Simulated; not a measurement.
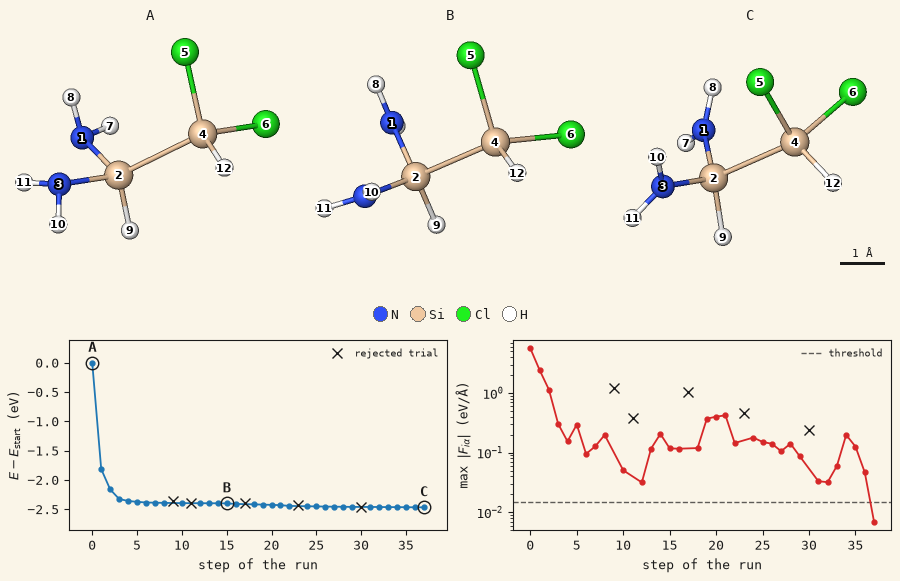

Frames of a relaxation of Si2N2H6Cl2, marked on the history of the run. Style: ball-and-stick. Shown from a free direction.

The run prepares an end point of a later path (inversion) calculation, from a guessed geometry.

Method: RKS B3LYP-D4/6-31G. (no spin polarisation; force threshold 0.015 eV/Å; at most 40 steps)

Question: Describe the path.

Answer: After 32 accepted moves (37 points after the start) the energy has fallen by 2.465 eV. The largest force component goes from 5.6 to 0.0069 eV/Å. The line search rejected the trial steps at points 9, 11, 17, 23, 30 of the run. The largest move after the best rigid fit is that of H10, 1.63 Å. Largest moves by element: H 1.63 Å, Cl 1.29 Å, N 0.67 Å, Si 0.27 Å. Some distances before and after: Si4–Cl5 2.018 → 2.216 Å, Si4–Cl6 2.084 → 2.200 Å, N1–Si2 1.644 → 1.753 Å, Si2–N3 1.673 → 1.759 Å. Among the angles between lasting bonds that change: N1–Si2–N3 91.6° → 123.2°, N3–Si2–Si4 117.8° → 101.2°, N1–Si2–Si4 120.1° → 105.7°. Groups turn about Si2–Si4 by about 30°. Cost: 4.5 min on 1 thread of Arm Neoverse V1, with other jobs on the host, peak memory 0.22 GiB. From step 0 to 15: H10 moves most (1.03 Å), energy −2.398 eV. From step 15 to 37: Cl5 moves most (1.09 Å), energy −0.067 eV.

```tsv
step	E − E(0), eV	largest force component, eV/Å	note
0	0.0000	5.6168	
1	-1.8125	2.4323	
2	-2.1590	1.1423	
3	-2.3227	0.3031	
4	-2.3563	0.1550	
5	-2.3712	0.2968	
6	-2.3826	0.0956	
7	-2.3859	0.1283	
8	-2.3891	0.1988	
9	-2.3648	1.2120	rejected
10	-2.3935	0.0507	
11	-2.3923	0.3758	rejected
13	-2.3956	0.1175	
14	-2.3958	0.2068	
16	-2.4069	0.1168	
17	-2.3881	1.0492	rejected
19	-2.4187	0.3722	
20	-2.4230	0.4024	
21	-2.4281	0.4240	
23	-2.4337	0.4654	rejected
24	-2.4468	0.1795	
26	-2.4522	0.1413	
27	-2.4543	0.1061	
28	-2.4556	0.1419	
30	-2.4556	0.2395	rejected
31	-2.4588	0.0333	
33	-2.4615	0.0602	
34	-2.4615	0.1990	
36	-2.4644	0.0468	
37	-2.4654	0.0069
```
